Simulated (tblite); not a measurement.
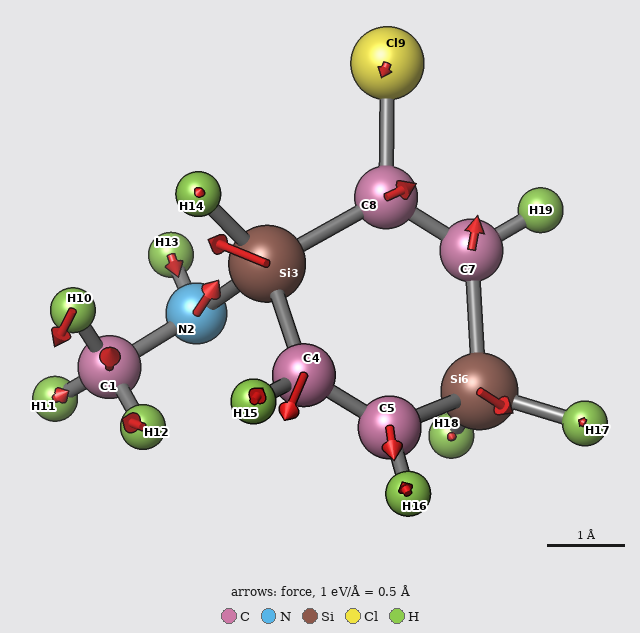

Starting geometry of C₅H₁₀ClNSi₂ with the computed forces as red arrows. Style: ball-and-stick. Shown at a tilt.

Level of theory: GFN2-xTB geometry optimisation, gas phase (tblite). 

### Is this structure relaxed? If not, where do the atoms go?

It isn't relaxed: the largest force vector, on Si3, is 2.38 eV/Å. The final displacements have little in common with the starting forces (cosine between the two patterns 0.07). Over 178 geometry steps the energy falls by 0.667 eV. H18 moves most after the best rigid fit: 1.86 Å. By element the largest moves are H 1.86 Å, Cl 1.35 Å, Si 0.73 Å, C 0.71 Å, N 0.64 Å. Among the contacts that change: Si3–Si6 3.268 → 3.460 Å, N2–Si3 1.813 → 1.717 Å, Si3–C4 1.823 → 1.881 Å, Si3–C8 1.846 → 1.888 Å. Among the angles between lasting bonds that change: C1–N2–Si3 104.0° → 123.9°, N2–Si3–H14 107.5° → 116.5°, N2–Si3–C8 112.1° → 105.1°. Among other motions, torsion angles change about Si3–C8 by about 50°, Si3–C4 by about 45°, C5–Si6 by about 45°.

Timing: the GFN2-xTB geometry optimisation behind this (19 atoms in its input) took 2 s (wall time) on one thread of Arm Neoverse V1, with a peak memory of 0.18 GiB. The host was shared with other jobs, which can slow a run.
